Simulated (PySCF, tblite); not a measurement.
# C₅H₁₃OPSi₂: geometry, infrared bands and NMR shifts, part 2 of 2

tblite 0.8.0 and PySCF 2.14.0. Atoms count from 0.

### 4 NMR shieldings: PBE0/pcSseg-1

What the job is given:

```
{"job": {"kind": "nmr", "xc": "PBE0", "basis": "pcSseg-1"}, "charge": 0, "multiplicity": 1}
P      1.855087     0.832489    -1.946271
Si     2.300492    -0.020353     0.085099
C      1.051137     0.660018     1.372946
Si     0.093775    -1.000953     1.347066
O     -1.243003    -1.030565     0.432065
C     -2.225048    -0.076729     0.237264
C     -1.963577     1.053567    -0.709420
C     -2.911265    -0.048233    -1.090540
C      1.504051    -1.751003     0.300940
H      3.061968     0.448273    -2.502794
H      2.338218     2.094225    -1.637231
H      3.715100     0.073331     0.485814
H      0.485001     1.536627     1.068209
H      1.507789     0.891526     2.329809
H     -0.193896    -1.565794     2.665211
H     -2.804919     0.123358     1.133046
H     -2.363818     2.027938    -0.474845
H     -1.000932     1.069851    -1.199705
H     -2.575259    -0.758576    -1.828715
H     -3.970004     0.157326    -1.120043
H      1.201228    -2.256654    -0.610819
H      2.127464    -2.440282     0.860495
```

Level: GIAO PBE0/pcSseg-1 NMR shielding, non-relativistic, gas phase.

The log of the run:

```text
coarse grid: 19448 points
cycle   1  E = -1192.9716043646  dE =  1.165e+00  |g| = 7.933e-01  |ddm| = 4.288e+00
cycle   2  E = -1192.8491360347  dE =  1.225e-01  |g| = 1.108e+00  |ddm| = 1.818e+00
cycle   3  E = -1193.1027164684  dE = -2.536e-01  |g| = 1.241e-01  |ddm| = 1.255e+00
cycle   4  E = -1193.1052749072  dE = -2.558e-03  |g| = 4.888e-02  |ddm| = 1.506e-01
cycle   5  E = -1193.1058116590  dE = -5.368e-04  |g| = 9.333e-03  |ddm| = 5.490e-02
cycle   6  E = -1193.1058323476  dE = -2.069e-05  |g| = 3.028e-03  |ddm| = 1.614e-02
cycle   7  E = -1193.1058346522  dE = -2.305e-06  |g| = 5.771e-04  |ddm| = 4.126e-03
final grid: 172864 points
cycle   8  E = -1193.1690597733  dE = -3.742e-05  |g| = 1.140e-02  |ddm| = 3.228e-02
cycle   9  E = -1193.1690303042  dE =  2.947e-05  |g| = 1.663e-02  |ddm| = 2.324e-02
cycle  10  E = -1193.1690875015  dE = -5.720e-05  |g| = 1.457e-03  |ddm| = 1.448e-02
cycle  11  E = -1193.1690879347  dE = -4.332e-07  |g| = 2.508e-04  |ddm| = 1.684e-03
cycle  12  E = -1193.1690879473  dE = -1.260e-08  |g| = 6.553e-05  |ddm| = 3.351e-04
cycle  13  E = -1193.1690879482  dE = -8.772e-10  |g| = 2.733e-05  |ddm| = 9.502e-05
converged SCF energy = -1193.1690879482

GIAO shielding tensors (ppm)
atom      isotropic    diamagn.    paramagn.     s11        s22        s33       span
  0 P      611.885     968.429    -356.544    541.056    617.691    676.907    135.852
  1 Si     364.289     882.362    -518.073    330.479    380.395    381.993     51.513
  2 C      180.862     261.215     -80.353    165.270    185.110    192.207     26.937
  3 Si     347.474     881.762    -534.288    313.677    339.208    389.538     75.861
  4 O      282.664     399.987    -117.323    240.732    282.278    324.983     84.251
  5 C      137.109     242.803    -105.694     90.865    112.338    208.123    117.258
  6 C      175.928     250.556     -74.628    142.176    171.665    213.941     71.765
  7 C      178.573     258.217     -79.644    145.782    174.303    215.634     69.852
  8 C      177.868     260.783     -82.915    162.229    181.217    190.158     27.929
  9 H       30.275      29.013       1.262     24.673     26.546     39.605     14.932
 10 H       30.533      29.966       0.567     25.308     27.557     38.733     13.425
 11 H       26.111      30.224      -4.113     22.467     24.322     31.542      9.075
 12 H       30.947      35.618      -4.671     27.769     29.160     35.912      8.143
 13 H       31.112      32.138      -1.026     26.732     28.212     38.393     11.661
 14 H       25.914      29.794      -3.880     21.659     24.088     31.995     10.336
 15 H       28.181      29.532      -1.351     21.634     27.084     35.824     14.190
 16 H       31.225      30.867       0.358     25.441     27.266     40.966     15.525
 17 H       30.312      32.686      -2.374     24.002     26.177     40.756     16.754
 18 H       30.868      32.126      -1.258     25.098     29.412     38.094     12.996
 19 H       31.167      29.930       1.237     25.210     26.448     41.842     16.632
 20 H       31.270      33.440      -2.170     27.736     28.722     37.353      9.617
 21 H       31.121      30.624       0.497     26.840     28.190     38.333     11.493
```

It took 3.4 min on 1 thread of Intel Xeon at 2.50GHz, shared host; peak memory 1.1 GiB.

Shifts follow as δ = σ(reference) − σ, with reference shieldings (ppm) from runs at the same level and on the same kind of geometry: ¹H TMS 31.72, ¹³C TMS 186.9, ²⁹Si TMS 349.2, ¹⁷O H2O 336.1, ³¹P H3PO4 318.4. The references are single molecules in the gas phase, so shifts against H2O, NH3, PH3, H3PO4 or CFCl3 are not on the usual liquid scales and can be off by tens of ppm. Atoms listed in one row are averaged.

```csv
atoms,environment,σ (ppm),δ (ppm),δ scaled to CDCl3
C5,three-membered-ring carbon,137.1,49.8,46.7
"C6, C7",three-membered-ring carbon,177.3,9.7,7.5
"C2, C8",sp3 CH2 bonded to 2 Si,179.4,7.6,5.5
H14,"hydrogen on a silicon bonded to 2 C, O, in a 4-membered ring",25.91,5.80,–
H11,"hydrogen on a silicon bonded to 2 C, P, in a 4-membered ring",26.11,5.61,–
H15,hydrogen on a three-membered-ring carbon,28.18,3.54,3.44
"H9, H10",hydrogen on a phosphorus bonded to Si,30.40,1.31,–
"H17, H18",hydrogen on a three-membered-ring carbon,30.59,1.13,1.17
"H12, H20",hydrogen on an sp3 CH2 bonded to 2 Si,31.11,0.61,0.68
"H13, H21",hydrogen on an sp3 CH2 bonded to 2 Si,31.12,0.60,0.67
"H16, H19",hydrogen on a three-membered-ring carbon,31.20,0.52,0.60
P0,"phosphorus bonded to Si, 2 H",611.9,-293.5,–
Si3,"silicon bonded to 2 C, O, H, in a 4-membered ring",347.5,1.7,–
Si1,"silicon bonded to 2 C, P, H, in a 4-membered ring",364.3,-15.1,–
O4,"oxygen bonded to C, Si",282.7,53.4,–
```

The scaled column applies a straight-line fit of computed shieldings to shifts measured in CDCl3 (root-mean-square error 0.16 ppm for H, 1.9 ppm for C).

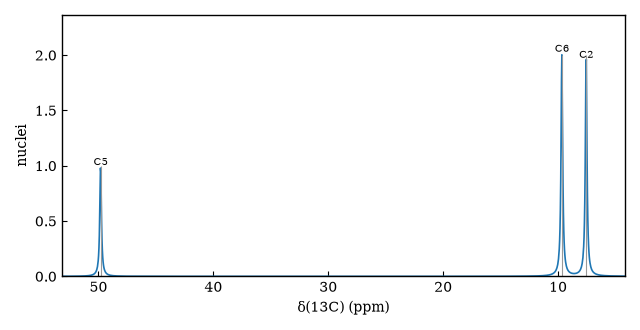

¹³C lines at the computed shifts, without couplings. Lines are broadened to a width of 0.17 ppm (Lorentzian).

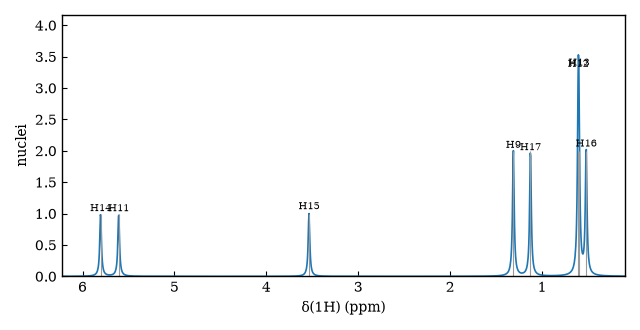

¹H lines at the computed shifts, without couplings. Lines are broadened to a width of 0.02 ppm (Lorentzian).

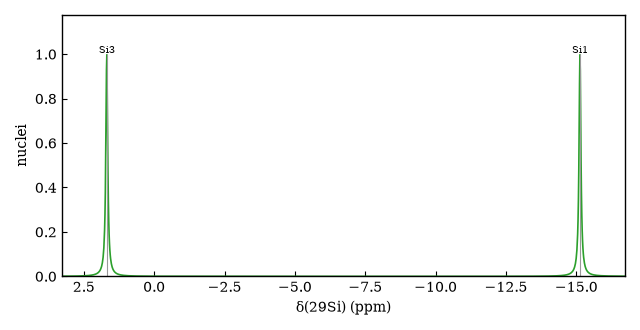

²⁹Si lines at the computed shifts, without couplings. Lines are broadened to a width of 0.08 ppm (Lorentzian).

The run also stored atomic charges by several schemes (e):

```csv
atoms,Mulliken,IAO,Hirshfeld,ESP fit
P0,-0.24,-0.11,0.00,-0.30
Si1,0.55,0.73,0.31,0.67
"C2, C8",-0.83,-0.86,-0.27,-0.62
Si3,1.02,1.15,0.42,0.74
O4,-0.61,-0.62,-0.21,-0.43
C5,0.07,0.07,0.03,0.16
"C6, C7",-0.23,-0.31,-0.10,-0.35
```

Mulliken charges:

P0 -0.24; Si1 0.55; C2 -0.84; Si3 1.02; O4 -0.61; C5 0.07; C6 -0.27; C7 -0.20; C8 -0.82; H9 0.07; H10 0.06; H11 -0.04; H12 0.17; H13 0.16; H14 -0.10; H15 0.11; H16 0.13; H17 0.19; H18 0.14; H19 0.13; H20 0.17; H21 0.16

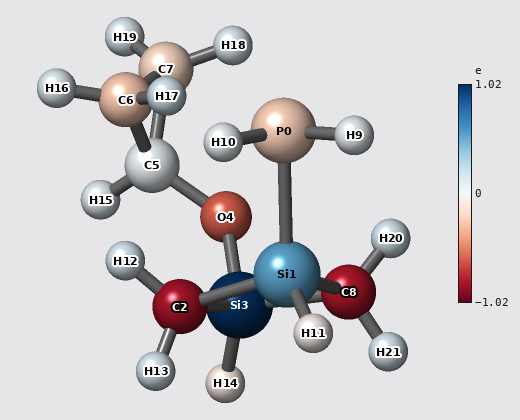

Mulliken charges, as colours on the atoms.

Mayer bond orders: P0–Si1 1.06, Si1–C2 0.92, C2–Si3 0.88, Si3–O4 0.99, O4–C5 0.89, C5–C6 0.97, C6–C7 0.97, Si3–C8 0.89, C8–Si1 0.93, C7–C5 0.97.

Ring of atoms Si1, C2, Si3, C8: NICS(0) 0.3, NICS(1) -1.3, NICS(1)zz 3.4 ppm (means of both faces).

Ring of atoms C5, C6, C7: NICS(0) -39.8, NICS(1) -8.1, NICS(1)zz -20.6 ppm (means of both faces; NICS(1) differs between them: -9.6 and -6.5).

The two faces differ (NICS(1)zz -16.4 and -24.7 ppm).

In rings of three or four atoms NICS is ruled by the nearby σ bonds, so it says little on aromaticity.

The fields below are evaluated on a grid from the run's orbitals.

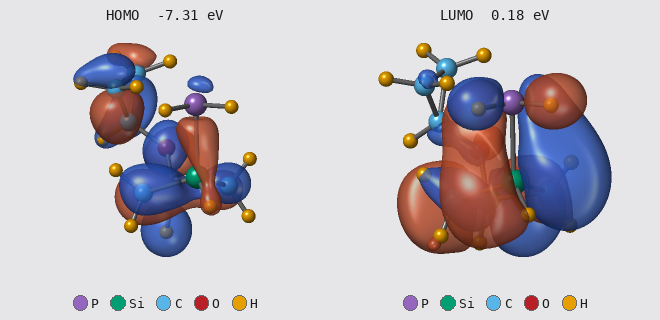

Frontier orbitals at PBE0/pcSseg-1; each surface holds 70 % of the orbital's density, blue and red mark the sign.

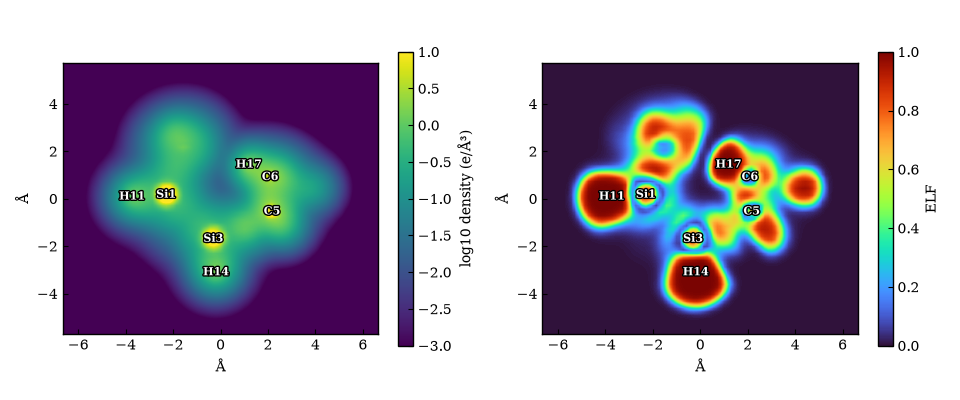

Density (left) and ELF (right) in a plane through or near 7 of the atoms.

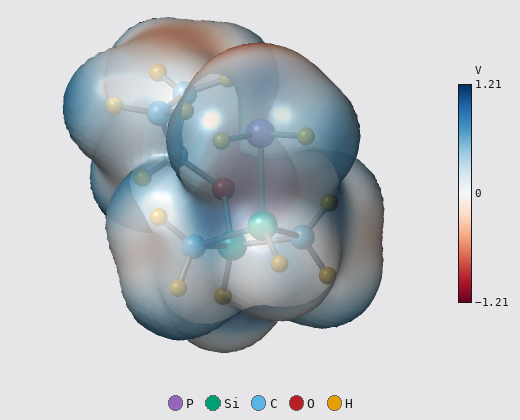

Electrostatic potential on the surface of density 0.002 e/bohr³; red is low, blue high. It runs from -1.21 V near O4 to 0.99 V near H14.

### 5 Summary of results

What follows sums up all 2 parts.

| quantity | value |
| --- | --- |
| strongest single infrared mode (GFN2-xTB) | 2252 cm⁻¹, 435 km/mol |
| zero-point energy (GFN2-xTB) | 102.3 kcal/mol |
| ¹³C shifts against TMS (PBE0/pcSseg-1, means over atoms taken as alike) | 49.8, 9.7, 7.6 ppm |
| ¹H shifts against TMS (PBE0/pcSseg-1, means over atoms taken as alike) | 5.80, 5.61, 3.54, 1.31, 1.13, 0.61, 0.60, 0.52 ppm |
| ³¹P shifts against H3PO4 (PBE0/pcSseg-1) | -293.5 ppm |
| ²⁹Si shifts against TMS (PBE0/pcSseg-1) | 1.7, -15.1 ppm |
| ¹⁷O shifts against H2O (PBE0/pcSseg-1) | 53.4 ppm |
| surface potential, least and greatest | -1.21 V and 0.99 V |

What this shows: Over 234 steps the energy fell by 1.751 eV; of the close pairs, P0–H10 changed most, 1.467 to 1.386 Å. All 60 modes are real, so the xTB geometry is a minimum. The strongest single mode, at 2252 cm⁻¹, moves mainly H14. Unscaled tight-binding wavenumbers are off by several per cent, some by more. Its intensities can rank the bands wrongly. At PBE0/pcSseg-1: The largest span, 136 ppm, is at P0, where the paramagnetic term is -357 ppm.
